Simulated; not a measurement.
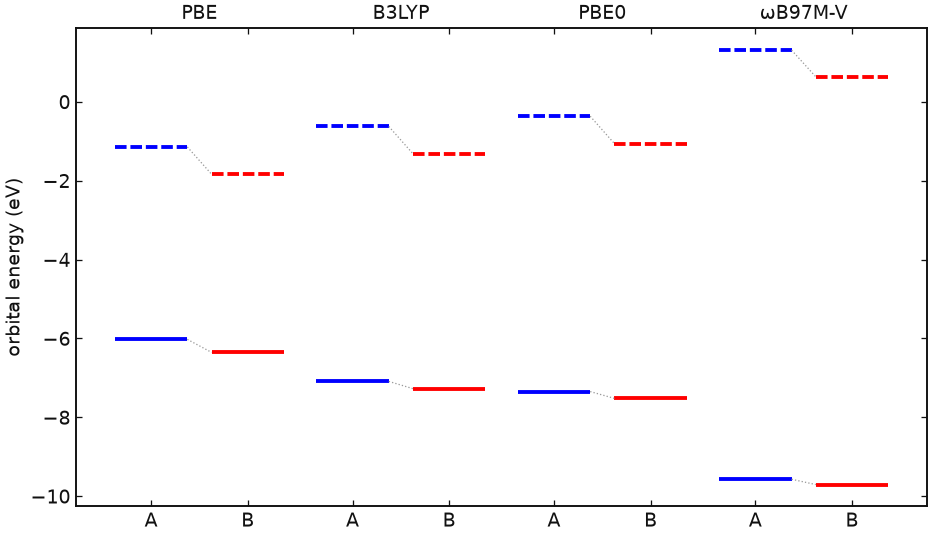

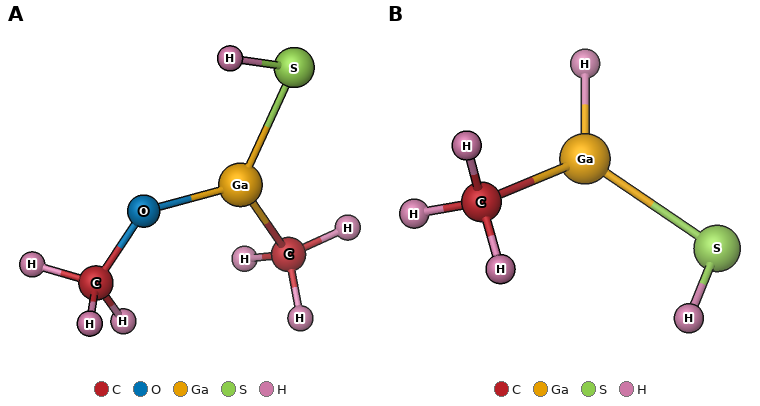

One change: A, C₂H₇GaOS (SMILES C[O][Ga]([CH3])[SH]), becomes B, CH₅GaS (SMILES [CH3][GaH][SH]). CH₃O (bound through O) on Ga is replaced by H. HOMO (solid) and LUMO (dashed) computed in def2-TZVPP at PBE0-D4/def2-TZVP geometries, both minima by their frequencies, gas phase. Empty levels above zero depend strongly on the basis.

What does the change do to HOMO and LUMO?

Answer. PBE: the HOMO falls by 0.33 eV, the LUMO falls by 0.69 eV, and the separation goes from 4.88 to 4.52 eV. B3LYP: the HOMO falls by 0.18 eV, the LUMO falls by 0.69 eV, and the separation goes from 6.47 to 5.96 eV. PBE0: the HOMO falls by 0.17 eV, the LUMO falls by 0.69 eV, and the separation goes from 6.98 to 6.46 eV. ωB97M-V: the HOMO falls by 0.13 eV, the LUMO falls by 0.67 eV, and the separation goes from 10.88 to 10.34 eV.

Do the functionals agree on the effect?

Answer. They agree on the direction for both levels; the HOMO shift lies between −0.33 and −0.13 eV and the LUMO shift between −0.69 and −0.67 eV, while the separations themselves differ by up to 6.0 eV between functionals.

Note: one conformer of each flexible molecule.
